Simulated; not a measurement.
# Al2InSb2As (zincblende [001] superlattice): the gap up the ladder of methods, part 2 of 2

What gap does each level of theory give for Al2InSb2As (zincblende [001] superlattice), and in what time?

Density functionals, hybrids and G0W0, plane waves, PAW. Known limits of the many-body steps: finite bands, screening cutoff and k mesh; no spin-orbit coupling in G0W0; d shells not analysed; large ε∞ on the G0W0 mesh.

So far. Step 3 (PBEsol+SOC on the 6×6×2 mesh): Over mesh and listed points the gap is 0.432 eV, direct, at k = Γ. PBEsol+SOC against PBEsol: 0.432 − 0.568 = −0.136 eV, with the same mesh, set of files (read in its fully relativistic form for the spin-orbit run) and cutoff, and both edges at the same k points.

## Step 5: G0W0@PBEsol, 4×4×2 mesh, 1439 empty bands, screening to 150 eV, PAW set soft_1 files

G0W0 replaces the xc potential by a self-energy built once from the orbitals of the start. Levels are corrected in the window of bands that the input names, at points of the mesh.

This step: G0W0 on PBEsol, plane waves, PAW; PAW set soft_1.

input.yaml reads:

```yaml
crystal:
  lattice:
    - [4.3461366241, 0.0, 0.0]
    - [0.0, 4.3295074233, 0.0]
    - [0.0, 0.0, 18.3449029213]
  atoms:
    - { symbol: In, position: [0.0, 0.0, 0.0484018923] }
    - { symbol: As, position: [0.5, 0.0, 0.1303453711] }
    - { symbol: In, position: [0.5, 0.5, 0.2128418106] }
    - { symbol: As, position: [0.0, 0.5, 0.2957213601] }
    - { symbol: Al, position: [0.0, 0.0, 0.3660373664] }
    - { symbol: Sb, position: [0.5, 0.0, 0.4495942021] }
    - { symbol: Al, position: [0.5, 0.5, 0.5336805127] }
    - { symbol: Sb, position: [0.0, 0.5, 0.6176473286] }
    - { symbol: Al, position: [0.0, 0.0, 0.7019290415] }
    - { symbol: Sb, position: [0.5, 0.0, 0.7858660113] }
    - { symbol: Al, position: [0.5, 0.5, 0.8703319099] }
    - { symbol: Sb, position: [0.0, 0.5, 0.9532408047] }
kpoints:
  mp_grid: { grid: [4, 4, 2] }
hamiltonian:
  xc: pbesol
  pseudopotentials: { kind: paw, paw: { folder: soft_1 }, xc_functional: pbe }
scf:
  occupations: { method: fixed }
gw:
  n_empty_bands: 1439
  ecut_chi: 150.0
  qp_bands: [v4, c4]
  qp_kpoints: band_edges
  screening: { model: contour_deformation }
```

The run is started by

```bash
$ dft run input.yaml --threads 3 --pin off --max-ram 92160MiB --backend cuda --events-out ev --progress --plain --runs-dir out --devices 1 --max-vram 13GiB
```

Numbers of over 12 decimals in the logs are rounded to 6 here.

Output:

```text
GPUs: using 1 of 1 available (devices: 1).
[...]
GPU FFT provider: cuFFT
GPU libraries: cuBLAS 13.8.2, cuFFT 12.4.0, cuSOLVER 12.3.4
Crystal: 12 atoms, lattice volume = 345.189 Å³
Basis set: ecut = 420 eV, 6761 PW (Γ)
Bands: 77, of which v1, the nominal top of the filled ones, is band 64 counted from 1 (63 counted from 0)
Symmetry: 4 space group operations
[...]
k-points: 18 of 32
[...]
13    62      5.6628   -14.4332     1.2309   -12.6882  0.7399     5.1179     5.1487  root ?
[...]
17    65      8.1367    -5.7868    -3.7276    -9.5157  0.7613     8.1381     8.1381  root
    17    66      8.1582    -5.7921    -3.7211    -9.5104  0.7621     8.1554     8.1554  root
    17    67      8.3116    -7.2533    -3.6792   -10.9625  0.7592     8.3416     8.3415  root
    17    68      8.3187    -6.1789    -3.7258    -9.8965  0.7655     8.3104     8.3104  root
[key lines of the parts left out:]
SCF converged after 10 iterations
Free energy (F): -48409.382961 eV
Fermi energy:    6.697307 eV
```

Run time: 4.7 min. Hardware: 1 × NVIDIA H100 80GB HBM3 (shared by 6 runs) with 3 threads of AMD EPYC 7R13 (Zen 3), shared host; peak memory 10 GiB.

This step gave:

| Quantity | Value |
| --- | --- |
| bands summed | 1503 |
| RPA ε∞ on this mesh (eigenvalues) | 18.37, 23.86, 28.92 |
| plane waves in the screening matrix | 1453 |
| G0W0 gap over the corrected points | 1.174 eV |
| k of the valence top | 0, 0, 0 |
| k of the conduction bottom | 0, 0, 0 |
| starting gap on the mesh | 0.5645 eV |
| Z at the valence top | 0.7526 |
| Z at the conduction bottom | 0.7633 |
| least direct G0W0 gap over the corrected points | 1.174 eV |

Over 12 of 18 irreducible mesh points the G0W0 gap is 1.174 eV, direct, at k = Γ. The PBEsol gap of this run on the mesh is 0.565 eV. The two states that bound the G0W0 gap lie that far apart at the start, so the correction of the gap is 1.174 − 0.565 = +0.609 eV. The program marks 3 of the 96 corrected levels as in doubt (Σc rises), neither edge state among them.

## Step 6: The ladder

Each gap is the least one over the points named; times are wall times on shared hosts, not benchmarks. A G0W0 time includes the run's own self-consistent start. Runs with listed points see these and the mesh alone, so an edge that moves elsewhere is missed. Rows marked * are further runs, not shown as steps, whose inputs differ from the G0W0 step on the same start in the columns given; solver thresholds can differ too.

```
       level   mesh       files, cutoff  bands summed, screening                            points  gap (eV)  valence top  conduction bottom  least direct gap (eV)     time
      PBEsol  6×6×2  soft_1 PAW, 420 eV                        -                     mesh and path     0.568            Γ                  Γ                  0.568     16 s
  PBEsol+SOC  6×6×2  soft_1 PAW, 420 eV                        -            mesh and listed points     0.432            Γ                  Γ                  0.432     20 s
       HSE06  4×4×2  soft_1 PAW, 420 eV                        -            mesh and listed points     1.311            Γ                  Γ                  1.311     92 s
G0W0@PBEsol*  4×4×2  soft_1 PAW, 420 eV               428, 60 eV  12 of 18 irreducible mesh points     1.173            Γ                  Γ                  1.173     83 s
 G0W0@PBEsol  4×4×2  soft_1 PAW, 420 eV             1503, 150 eV  12 of 18 irreducible mesh points     1.174            Γ                  Γ                  1.174  4.7 min
```

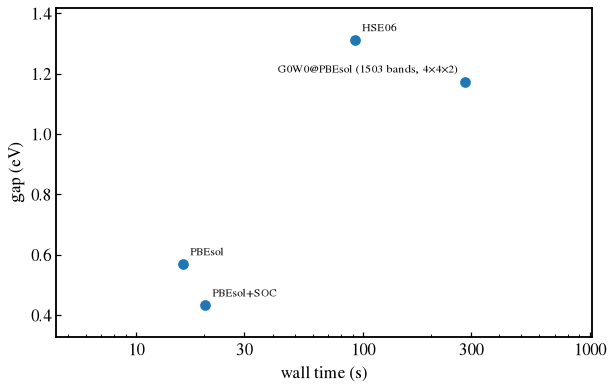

Gap against wall time for the runs shown as steps.

## Step 7: Results

```json
{
 "PBEsol, over mesh and path": "0.568 eV",
 "PBEsol+SOC, over mesh and listed points": "0.432 eV",
 "HSE06, over mesh and listed points": "1.311 eV",
 "G0W0@PBEsol (1503 bands, 4×4×2), over 12 of 18 irreducible mesh points": "1.174 eV",
 "known limits": "finite bands, screening cutoff and k mesh; no spin-orbit coupling in G0W0; d shells not analysed; large ε∞ on the G0W0 mesh"
}
```

**Reading.** The rows run from 0.432 eV (PBEsol+SOC) to 1.311 eV (HSE06). They differ in mesh, bands and screening cutoff of G0W0 and the points over which the gap was sought as well as in level, so only pairs that share these are like for like. PBEsol+SOC against PBEsol: 0.432 − 0.568 = −0.136 eV, with the same mesh, set of files (read in its fully relativistic form for the spin-orbit run) and cutoff, and both edges at the same k points. The spin-orbit run sees mesh and listed points alone, so its gap is an upper bound: the coupling can move an edge off these points, the more so as this crystal has no centre of inversion, and the change over the zone, its sign included where it is small, is not known. G0W0@PBEsol (1503 bands, 4×4×2) moves the gap of its own start on the mesh by 1.174 − 0.565 = +0.609 eV, between the same two levels. Both edges that PBEsol shows over mesh and path lie at k points where levels were corrected. Levels at other points were not corrected, so a lower G0W0 gap elsewhere in the zone is not ruled out. What spin-orbit coupling does to the G0W0 levels was not computed, so no sum with the G0W0 gap is formed. For G0W0@PBEsol: from 428 bands and 60 eV to 1503 bands and 150 eV the gap moves by 1.174 − 1.173 = +0.001 eV; bands and screening cutoff rise together, so their parts are not told apart. Two runs can't test a law of convergence, so the limit is not known. For G0W0@PBEsol (1503 bands, 4×4×2): the program marks 3 of the 96 corrected levels as in doubt (Σc rises), neither edge state among them. The G0W0 runs are scalar-relativistic. One-shot GW is known to converge slowly in bands for compounds with shallow d shells. The cell holds In; the filling of the d shell and its place against the gap were not analysed here. The largest eigenvalue of the RPA ε∞ is large: 29 in G0W0@PBEsol (4×4×2, 1503 bands) and 29 in G0W0@PBEsol (4×4×2, 428 bands). A coarse mesh can overstate it where a direct gap is narrow; the runs shown don't test that. No pair of G0W0 runs that differ in the mesh alone is shown (4×4×2 is a supercell whose nearest images lie 17 Å apart), so the error from the mesh is not known here. G0W0 is shown with one set of atomic data (soft_1 PAW), so the error from the files is not known here.

[Paths, hosts, dates, memory and timing lines, banners, echoed tables and standing remarks are left out of the program output.]

[Logs are printed without paths, hosts, clocks, repeated set-up lines and the standing remarks that a program may print on its own settings, such as how far it seeks lower states.]

[Runs of the session that timed out or met a known fault of the program may be left out.]

[Cells called generated may have been cut or substituted from an entry of the Crystallography Open Database or the Materials Project.]

[Hosts, paths, dates, database ids (printed as entryN), source tags and the programs' standing remarks are cut or masked in the printed files.]

[Where an RPA ε∞ is given, it is that of the G0W0 mesh and is not shown converged in it. Names of k-points follow the symmetry that the program found, which can be lower than the space group named. Band edges on a path are those of the sampled points; other points can move an edge, and change direct to indirect where valleys lie close.]

[Hybrid gaps are those of their k-mesh and are not shown converged in it.]
